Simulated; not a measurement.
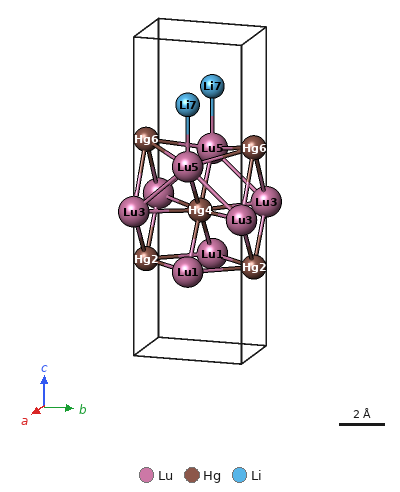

Figure 1. The structure (ball-and-stick view of the cell of the calculation, with the vacuum cut short, seen slightly off an axis; atoms are numbered from 1 in the order of the input). An atom can appear more than once, as a periodic image.

Run report: LiLu3Hg3, single-point calculation

- system: LiLu3Hg3 (slab, 7 atoms in the cell)
- method: DFT, PBEsol, plane waves, PAW, no spin polarisation

Figures and captions count atoms from 1; the log counts them from 0 in places.

Input file
```yaml
crystal:
  lattice:
    - [3.5896664618, 0.0, 0.0]
    - [0.0, 5.0765549946, 0.0]
    - [0.0, 0.0, 24.0765549946]
  atoms:
    - { symbol: Lu, position: [0.0, 0.5, 0.353040541] }
    - { symbol: Hg, position: [0.5, 0.0, 0.353040541] }
    - { symbol: Lu, position: [0.0, 0.0, 0.4606817669] }
    - { symbol: Hg, position: [0.5, 0.5, 0.4541607306] }
    - { symbol: Lu, position: [0.0, 0.5, 0.5550576719] }
    - { symbol: Hg, position: [0.5, 0.0, 0.5819639114] }
    - { symbol: Li, position: [0.0, 0.5, 0.6738360721] }
kpoints:
  mp_grid: { grid: [8, 6, 1] }
hamiltonian:
  xc: pbesol
scf:
  occupations: { method: gaussian, width: 0.1 }
  initial_density: { chi_scale: 0.1 }
  n_extra_bands: 32
output:
  forces: true
  eigenvalues: true
efield:
  axis: 3
  dipole_correction: true
  ramp_width: 0.04
accuracy: medium
```

Command:
```bash
dft run input.yaml --threads 4 --pin off --max-ram 10240MiB --backend cpu --events-out ev --progress --plain --runs-dir out
```

The program's output
```
scf.n_extra_bands = 32 over 69 filled bands (N_el = 138.0): the run solves 101 bands
Engine: dft, aarch64-unknown-linux-gnu
Pseudopotentials: kind: paw
Pseudopotential: Lu, paw, valence charge 25, recommended cutoff 420 eV (normal), Lu.paw
Pseudopotential: Hg, paw, valence charge 20, recommended cutoff 420 eV (normal), Hg.paw
Pseudopotential: Li, paw, valence charge 3, recommended cutoff 420 eV (normal), Li.paw
Functional definition: PBEsol
  exchange = pbesol_x
  correlation = pbesol_c
Crystal: 7 atoms, lattice volume = 438.750 Å³
Basis set: ecut = 420 eV, 8531 PW (Γ), exchange–correlation on 48×72×324 points (8 copies of the dense FFT grid, shifted against one another)
Bands: 101, of which v1, the nominal top of the filled ones, is band 69 counted from 1 (68 counted from 0)
Symmetry: 4 space group operations
Space group: Pmm2 (ITA 25), of the structure as read, at distance tolerance 7.6e-5 Å
k-points: 20 of 48
Non-local potential: Lu, projectors of the file, l = 0: 3, l = 1: 2, l = 2: 2, l = 3: 3
Non-local potential: Hg, projectors of the file, l = 0: 3, l = 1: 2, l = 2: 2, l = 3: 1
Non-local potential: Li, projectors of the file, l = 0: 3, l = 1: 2, l = 2: 1
PAW form: soft (Blöchl's): semilocal exchange-correlation on the pseudo side does not see the compensation charge
PAW frozen core: Lu, regenerated for the run's functional, and the local potential with it (the file was generated under x = pbe(κ = 0.804, μ = 0.2195149727645171), c = pbe(β = 0.06672455060314922))
PAW frozen core: Hg, regenerated for the run's functional, and the local potential with it (the file was generated under x = pbe(κ = 0.804, μ = 0.2195149727645171), c = pbe(β = 0.06672455060314922))
PAW one-centre angular grid: Lu, 590 points (default); XC on 64 Gauss nodes
PAW one-centre angular grid: Hg, 590 points (default); XC on 64 Gauss nodes
PAW one-centre angular grid: Li, 110 points (default); XC on 64 Gauss nodes
Initial density: superposition of atomic densities (chi_scale 0.1, normalization cell, long waves kept (reshape's long-wave potential 0.54 eV rms))
Initial wavefunctions: pseudopotential atomic-orbital guess
Functional: x = pbesol(κ = 0.804, μ = 0.12345679012345678), c = pbesol(β = 0.046)
SCF iter   1: F=—  HF=-85058.326554 eV  |F-HF|=—  |Δ(HF+E_count)|=         —  Δρ=8.97e-2  dr2=1.90e2  ethr=3.10e-3  p=0.328 e·Å  D=1.35e-1 V/Å  ΔV_dip=-3.26 eV  dr2_dipole=4.04e1  V_vac-E_F(+/−)=3.56/6.82 eV  ⟨swp⟩=7.1  Hψ=9703  notcnv=0  defer=199
efield: sawtooth ramp at fractional position 0.9934 (placed from the atoms, in the widest stretch of the axis that holds none; the zero of the levels goes with the place), width 0.0400; the density the first Hamiltonian is built on has a dipole p = 0.328 e·Å; the dipole correction subtracts the counter field D = 1.35e-1 V/Å, which shifts the + side's vacuum level by -3.26 eV against the − side's; the planar-averaged density in the ramp window peaks in size at 8.9e-6 e/Å³
preconditioner: auto → LDOS  [metal: Δε(μ)=0.024 eV  Ē_g=10.614 eV  σ=0.100 eV  W_gap=0.13  n_scr=88 (ndim 8)  ℏωp=16.6 eV  f_vac=0.573  D(μ)=5.05/eV (n_scr^D=20)  β→1.0]
SCF iter   2: F=—  HF=-85047.626579 eV  |F-HF|=—  |Δ(HF+E_count)|=    1.07e1  Δρ=6.13e-2  dr2=2.34e1  ethr=3.10e-3  p=0.066 e·Å  D=2.74e-2 V/Å  ΔV_dip=-0.66 eV  dr2_dipole=2.24e-1  V_vac-E_F(+/−)=1.23/1.89 eV  ⟨swp⟩=5.0  Hψ=5752  notcnv=0  defer=467
SCF iter   3: F=—  HF=-85043.441920 eV  |F-HF|=—  |Δ(HF+E_count)|=    4.18e0  Δρ=2.22e-2  dr2=2.30e0  ethr=3.10e-3  p=0.149 e·Å  D=6.15e-2 V/Å  ΔV_dip=-1.48 eV  dr2_dipole=3.41e-2  V_vac-E_F(+/−)=1.92/3.40 eV  ⟨swp⟩=4.5  Hψ=6438  notcnv=0  defer=472
SCF iter   4: F=—  HF=-85042.101374 eV  |F-HF|=—  |Δ(HF+E_count)|=    1.34e0  Δρ=9.23e-3  dr2=4.40e-1  ethr=1.67e-3  p=0.140 e·Å  D=5.77e-2 V/Å  ΔV_dip=-1.39 eV  dr2_dipole=2.90e-2  V_vac-E_F(+/−)=2.09/3.48 eV  ⟨swp⟩=6.0  Hψ=6076  notcnv=0  defer=469
SCF iter   5: F=—  HF=-85041.885670 eV  |F-HF|=—  |Δ(HF+E_count)|=   2.16e-1  Δρ=3.29e-3  dr2=9.45e-2  ethr=3.19e-4  p=0.140 e·Å  D=5.76e-2 V/Å  ΔV_dip=-1.39 eV  dr2_dipole=1.38e-3  V_vac-E_F(+/−)=2.17/3.55 eV  ⟨swp⟩=3.0  Hψ=4145  notcnv=0  defer=465
SCF iter   6: F=—  HF=-85041.874917 eV  |F-HF|=—  |Δ(HF+E_count)|=   1.08e-2  Δρ=1.28e-3  dr2=1.53e-2  ethr=6.85e-5  p=0.149 e·Å  D=6.16e-2 V/Å  ΔV_dip=-1.48 eV  dr2_dipole=1.30e-4  V_vac-E_F(+/−)=2.14/3.62 eV  ⟨swp⟩=2.9  Hψ=2896  notcnv=0  defer=465
SCF iter   7: F=—  HF=-85041.874786 eV  |F-HF|=—  |Δ(HF+E_count)|=   1.31e-4  Δρ=4.90e-4  dr2=2.12e-3  ethr=1.11e-5  p=0.155 e·Å  D=6.40e-2 V/Å  ΔV_dip=-1.54 eV  dr2_dipole=8.06e-5  V_vac-E_F(+/−)=2.15/3.70 eV  ⟨swp⟩=2.2  Hψ=3604  notcnv=0  defer=464
SCF iter   8: F=—  HF=-85041.874812 eV  |F-HF|=—  |Δ(HF+E_count)|=   2.57e-5  Δρ=2.94e-4  dr2=8.92e-4  ethr=1.54e-6  p=0.157 e·Å  D=6.49e-2 V/Å  ΔV_dip=-1.56 eV  dr2_dipole=2.31e-4  V_vac-E_F(+/−)=2.17/3.73 eV  ⟨swp⟩=2.2  Hψ=2794  notcnv=0  defer=464
SCF iter   9: F=—  HF=-85041.874675 eV  |F-HF|=—  |Δ(HF+E_count)|=   1.36e-4  Δρ=1.10e-4  dr2=1.24e-4  ethr=6.46e-7  p=0.159 e·Å  D=6.56e-2 V/Å  ΔV_dip=-1.58 eV  dr2_dipole=4.62e-5  V_vac-E_F(+/−)=2.18/3.76 eV  ⟨swp⟩=2.1  Hψ=2811  notcnv=0  defer=464
SCF iter  10: F=—  HF=-85041.874685 eV  |F-HF|=—  |Δ(HF+E_count)|=   9.60e-6  Δρ=3.99e-5  dr2=1.32e-5  ethr=9.00e-8  p=0.161 e·Å  D=6.62e-2 V/Å  ΔV_dip=-1.59 eV  dr2_dipole=2.25e-7  V_vac-E_F(+/−)=2.19/3.78 eV  ⟨swp⟩=2.0  Hψ=2824  notcnv=0  defer=464
SCF iter  11: F=—  HF=-85041.875081 eV  |F-HF|=—  |Δ(HF+E_count)|=   3.96e-4  Δρ=1.71e-5  dr2=3.00e-6  ethr=9.56e-9  p=0.161 e·Å  D=6.65e-2 V/Å  ΔV_dip=-1.60 eV  dr2_dipole=4.88e-9  V_vac-E_F(+/−)=2.19/3.79 eV  ⟨swp⟩=2.0  Hψ=2821  notcnv=0  defer=464
SCF iter  12: F=—  HF=-85041.875083 eV  |F-HF|=—  |Δ(HF+E_count)|=   2.15e-6  Δρ=1.32e-5  dr2=9.39e-7  ethr=2.17e-9  p=0.161 e·Å  D=6.66e-2 V/Å  ΔV_dip=-1.60 eV  dr2_dipole=7.87e-8  V_vac-E_F(+/−)=2.19/3.79 eV  ⟨swp⟩=2.0  Hψ=2791  notcnv=0  defer=464
SCF iter  13: F=—  HF=-85041.875083 eV  |F-HF|=—  |Δ(HF+E_count)|=   1.26e-7  Δρ=4.81e-6  dr2=1.31e-7  ethr=6.80e-10  p=0.162 e·Å  D=6.66e-2 V/Å  ΔV_dip=-1.60 eV  dr2_dipole=4.71e-12  V_vac-E_F(+/−)=2.19/3.79 eV  ⟨swp⟩=2.9  Hψ=3418  notcnv=0  defer=464
SCF iter  14: F=-85041.875083 eV  HF=-85041.875083 eV  |F-HF|=3.42e-9  |Δ(HF+E_count)|=   3.14e-9  Δρ=2.43e-6  dr2=3.14e-8  ethr=7.25e-11  p=0.162 e·Å  D=6.67e-2 V/Å  ΔV_dip=-1.60 eV  dr2_dipole=1.26e-9  V_vac-E_F(+/−)=2.19/3.80 eV  ⟨swp⟩=19.5  Hψ=18740  notcnv=0
SCF 1 converged in 14 iterations: F = -85041.875083 eV  dr2 = 3.14e-8
  greatest PAW one-centre occupation: 1.000 electrons in one spin orbital (limit 2), on the Hg atom at site 3 (counted from 0), in its partial waves of l = 0
```

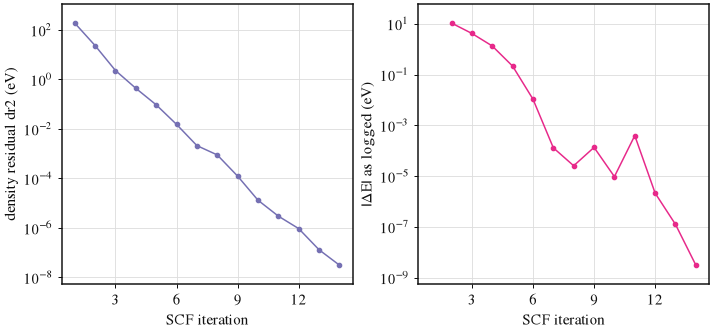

Figure 2. Convergence of the self-consistent field: density residual dr2 and size of the energy change against the SCF iteration. The residual falls at every step.

```
SCF converged after 14 iterations
Free energy (F): -85041.875083 eV
Harris-Foulkes:  -85041.875083 eV  (|F-HF|=3.42e-9)
Internal energy: -85041.853193 eV  (E = F + TS)
E sigma→0 (E₀):  -85041.864138 eV
Entropy (-TS):   -0.021889 eV (-3.127 meV/atom)
Fermi energy:    3.578635 eV
Dipole field:    D = 0.066693 V/Å  (p = 0.161710 e·Å, saw-weighted, corrected)
Work function:   Φ+ = 2.1899 eV   Φ− = 3.7956 eV
Levels:          The Fermi level and band energies are counted from a zero that moves with the ramp; work functions are not
--- Per-component energies (eV) ---
  E_band       = -2786.063764
  E_kinetic    = 3081.496875
  E_local      = -201248.903036  (includes V_loc(G=0)·N_el)
  E_nonlocal   = 1935.275135
  E_hartree    = 97646.292721
  E_xc         = -1315.318919
  E_vxc        = -1569.266410  (∫ρ·V_xc dr)
  E_paw        = -51183.225703  (= ΣΔE_a)
  E_vpaw       = -288.266487  (= ΣTr[D̂ρ^β])
  E_aug_tail   = 0.002773  (compensation charges beyond the density's cutoff)
  E_efield     = 0.005392  (sawtooth field / dipole correction)
  E_vefield    = 10.978268  (∫n·V_field dr)
  E_ewald      = 66037.959113
  E_core_change = 4.562457  (= ΣΔE_core)
  E_smearing   = -0.021889  (= −TS)
  E_closure    = -0.000000  (closes the sum)
  Σ components = -85041.875083   (vs F -85041.875083, Δ=0.00e0)
--- Forces (eV/Å), atoms counted from 1 ---
  atom   1  Lu     0.00000000    -0.00000000    -0.14746377
  atom   2  Hg    -0.00000000    -0.00000000     0.17756765
  atom   3  Lu     0.00000000    -0.00000000    -0.01614712
  atom   4  Hg     0.00000000     0.00000000    -0.01477957
  atom   5  Lu     0.00000000    -0.00000000    -0.00581996
  atom   6  Hg     0.00000000     0.00000000    -0.00334799
  atom   7  Li    -0.00000000     0.00000000     0.01008338
  max |Σ_I F_I| component: 9.26e-5 eV/Å
--- Band table (eV; the first three rows and the last of 20) ---
  k-point 0: bands = ["-112.1860", "-111.8401", "-111.5267", "-60.5392", "-60.5330", "-60.5292", "-60.2246", "-60.1930", "-60.1589", "-59.9174", "-59.8776", "-59.8582", "-53.5250", "-53.4509", "-53.2481", "-44.0930", "-24.2911", "-24.1927", "-24.1499", "-24.1154", "-24.0389", "-24.0214", "-23.9629", "-23.8948", "-23.7844", "-4.7464", "-4.4184", "-4.3728", "-4.2166", "-4.0569", "-4.0409", "-4.0280", "-3.7974", "-3.6741", "-3.6610", "-3.4730", "-3.4723", "-3.4472", "-3.3150", "-3.2387", "-3.0976", "-2.7095", "-2.2802", "-2.2789", "-2.2587", "-2.2401", "-2.2397", "-2.2343", "-2.2110", "-2.2052", "-2.1951", "-2.1918", "-2.1806", "-2.1806", "-2.1712", "-2.1678", "-2.0088", "-2.0055", "-2.0028", "-1.9888", "-1.9721", "-1.9710", "-1.9631", "-1.4258", "1.7916", "2.6494", "2.8668", "2.9720", "3.8032", "3.8145", "3.9510", "4.1511", "4.3707", "4.6934", "5.2860", "5.8105", "5.9047", "6.0214", "6.4320", "6.8271", "7.0762", "7.2790", "7.3556", "7.6027", "7.8588", "7.9168", "8.0192", "8.2948", "8.7994", "8.9306", "9.2075", "9.2578", "9.4385", "9.6974", "9.8007", "10.2024", "10.8931", "11.1271", "11.1530", "11.6320", "12.0987"]
  k-point 1: bands = ["-112.1860", "-111.8401", "-111.5267", "-60.5392", "-60.5330", "-60.5292", "-60.2246", "-60.1930", "-60.1589", "-59.9174", "-59.8776", "-59.8582", "-53.5249", "-53.4509", "-53.2482", "-44.0930", "-24.2923", "-24.2011", "-24.1454", "-24.1216", "-24.0383", "-24.0224", "-23.9561", "-23.8962", "-23.7848", "-4.5965", "-4.3464", "-4.3194", "-4.1972", "-4.0395", "-4.0351", "-4.0043", "-3.7544", "-3.6591", "-3.6478", "-3.4829", "-3.4513", "-3.4484", "-3.3031", "-3.2762", "-3.0982", "-2.5567", "-2.2785", "-2.2762", "-2.2597", "-2.2380", "-2.2371", "-2.2292", "-2.2042", "-2.2002", "-2.1922", "-2.1843", "-2.1797", "-2.1771", "-2.1703", "-2.1571", "-2.0112", "-2.0044", "-2.0008", "-1.9843", "-1.9778", "-1.9699", "-1.9535", "-1.3964", "1.2159", "1.9010", "2.3646", "3.4083", "3.6408", "3.8449", "3.9095", "4.0948", "4.4779", "4.7862", "5.0727", "5.6686", "6.0498", "6.1300", "6.1531", "6.7777", "6.8562", "7.0895", "7.2237", "7.4375", "7.5842", "7.6755", "7.8068", "8.4185", "8.7912", "8.9289", "9.4610", "10.0823", "10.1099", "10.1983", "10.2290", "10.4303", "10.5462", "10.9896", "11.2204", "11.4277", "11.5278"]
  k-point 2: bands = ["-112.1860", "-111.8401", "-111.5267", "-60.5392", "-60.5330", "-60.5292", "-60.2246", "-60.1930", "-60.1589", "-59.9175", "-59.8776", "-59.8582", "-53.5248", "-53.4507", "-53.2482", "-44.0930", "-24.2948", "-24.2142", "-24.1427", "-24.1296", "-24.0369", "-24.0248", "-23.9441", "-23.8988", "-23.7856", "-4.4512", "-4.2253", "-4.1551", "-4.0361", "-3.9983", "-3.9657", "-3.9566", "-3.6999", "-3.6304", "-3.6212", "-3.4500", "-3.4475", "-3.4002", "-3.2789", "-3.2591", "-3.0996", "-2.3133", "-2.2764", "-2.2600", "-2.2346", "-2.2341", "-2.2330", "-2.2118", "-2.1996", "-2.1858", "-2.1782", "-2.1741", "-2.1689", "-2.1684", "-2.1331", "-2.0611", "-2.0100", "-2.0001", "-1.9821", "-1.9801", "-1.9706", "-1.9403", "-1.9393", "-1.6196", "0.3020", "0.7059", "2.2572", "2.7223", "3.7069", "3.7333", "3.9052", "4.3845", "4.5289", "4.8605", "4.9814", "5.1788", "5.4948", "5.6396", "6.0372", "6.2952", "6.4981", "7.1366", "7.4102", "7.6134", "7.6978", "7.9700", "8.0637", "8.1827", "8.5953", "8.9109", "9.0611", "9.4038", "10.0283", "10.5347", "10.6821", "10.9319", "11.1676", "11.6233", "11.8818", "12.1820", "12.2607"]
  k-point 19: bands = ["-112.1859", "-111.8400", "-111.5267", "-60.5388", "-60.5331", "-60.5327", "-60.2243", "-60.1968", "-60.1586", "-59.9172", "-59.8814", "-59.8579", "-53.5193", "-53.4452", "-53.2427", "-44.0922", "-24.2748", "-24.2130", "-24.2021", "-24.1944", "-24.1210", "-24.1112", "-23.9624", "-23.9218", "-23.8801", "-4.4730", "-4.4130", "-4.1581", "-4.1397", "-4.0334", "-3.9722", "-3.7546", "-3.7396", "-3.6870", "-3.4356", "-3.4195", "-3.3681", "-3.2422", "-3.2396", "-2.9641", "-2.2854", "-2.2790", "-2.2782", "-2.2498", "-2.2352", "-2.2344", "-2.2239", "-2.2088", "-2.1929", "-2.1883", "-2.1881", "-2.1843", "-2.1836", "-2.1691", "-2.0301", "-2.0072", "-2.0034", "-1.9858", "-1.9806", "-1.9758", "-1.9662", "-1.2543", "-0.7389", "-0.2997", "1.4696", "2.1419", "3.0331", "3.0515", "3.1186", "3.8895", "3.9470", "4.1686", "4.3505", "4.4551", "5.2471", "5.4345", "6.1488", "6.1797", "6.6326", "6.6809", "7.0595", "7.1894", "7.2119", "7.4370", "7.5318", "8.2929", "8.5586", "9.0938", "9.1880", "9.2153", "9.4024", "9.5877", "9.5964", "9.8866", "10.1473", "10.1922", "10.2062", "10.7530", "10.8822", "10.8956", "10.9370"]
```

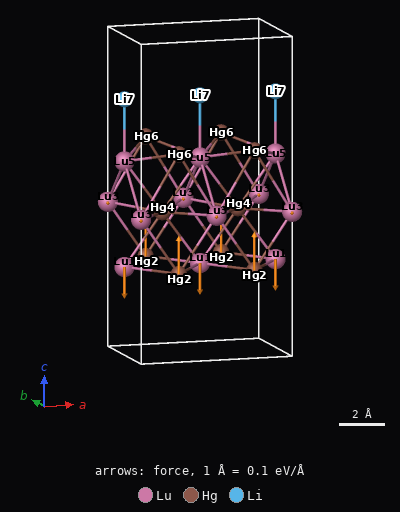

Figure 3. Forces on the atoms as orange arrows (ball-and-stick view of the 2 × 1 repeat of the cell, with the vacuum cut short, seen slightly off an axis; atoms are numbered from 1 in the order of the input); the smallest are left out. The largest act on Hg2 (0.18 eV/Å); Lu1 (0.15 eV/Å). The geometry is not a stationary point of this energy.

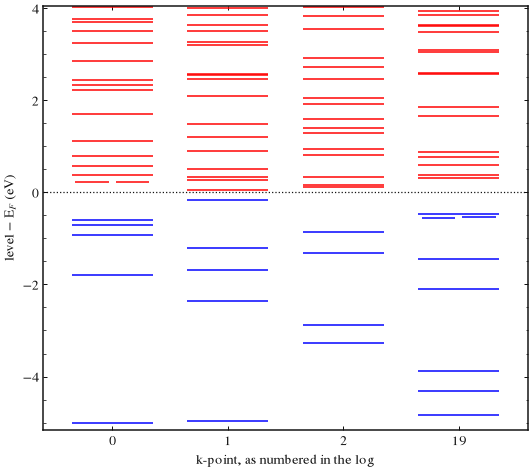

Figure 4. Kohn–Sham levels near the Fermi level (dotted) at the few k-points that the log prints; levels within 0.02 eV of each other stand side by side. The system is metallic on the full mesh.

Results in brief

| quantity | value |
| --- | --- |
| outcome | converged |
| electrons treated | 138 |
| free energy | −85041.8751 eV |
| Fermi energy | 3.579 eV |
| gap on the k-point mesh | none (metallic) |
| largest force (length of the vector) | 0.178 eV/Å |
| hardware | 4 threads of Arm Neoverse V1, 24 GiB of memory available, shared host |
| wall time | 38 s (CPU time 2.5 min) |
| peak memory | 1.4 GiB |

Notes

Settings chosen away from the usual ones: scf.initial_density.chi_scale set to 0.1; accuracy set to medium; scf.n_extra_bands set to 32; basis.ecutwfc removed. Spin–orbit coupling is left out, which matters for Hg.
